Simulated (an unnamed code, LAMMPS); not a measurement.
glassy 85GeO2-15Li2O (mol %): Lowdin charge (valence less population).

Level of theory: Kohn-Sham DFT, r2SCAN, PAW (set soft_2), plane waves, in the unnamed code. Run with cutoff 500 eV, 1×1×1 k-mesh, Fermi-Dirac occupations, smearing width 0.05 eV. One k-point samples the zone, so gaps and level spacings can miss the band edges. The program's warnings: xc potential rough in thin density. The mean temperature of 706 K lies well off the 600 K of the input: without a thermostat, the energy that the start releases heats the cell.

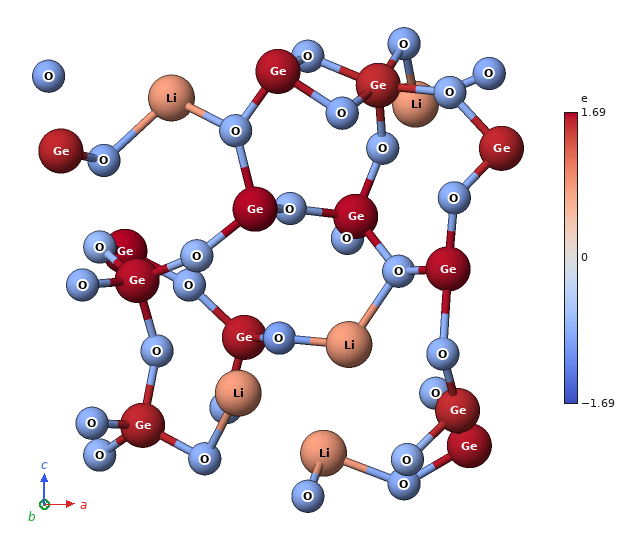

Atoms coloured by Lowdin charge (valence less population). Drawn is a slice 5 Å thick, seen along the normal of the ac plane. Bonds to atoms that aren't drawn are left out.

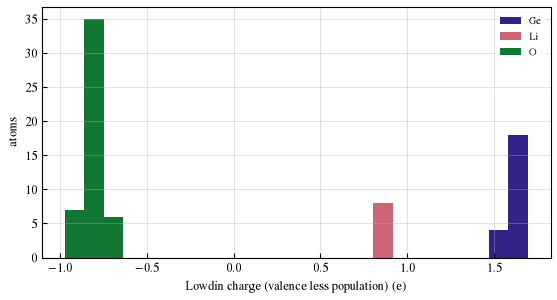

Lowdin charge (valence less population) as a stacked histogram.

What are the main numbers here, and why do they look so?

Of the Lowdin charge (valence less population) by atom, the largest in size is 1.69 e, on Ge11; means by element: Ge 1.62, Li 0.82, O -0.81. Electrons move towards the most electronegative element, O, which turns negative.

Wall times in the study that this comes from, which may hold more runs than are used here (Li4Ge11O24, 78 atoms), on shared hosts:

| program | run | level | k-mesh | cutoff | hardware | wall time |
| --- | --- | --- | --- | --- | --- | --- |
| unnamed code | dynamics of 117 steps | r2SCAN | 1×1×1 | 500 eV | 4 threads of Arm Neoverse V1 | 47 min |
| unnamed code | SCF and DOS | r2SCAN | 1×1×1 | 500 eV | 4 threads of Arm Neoverse V1 | 55 s |

[Hosts, paths, dates, database ids (printed as entryN), source tags and the programs' standing remarks are cut or masked in the printed files.]
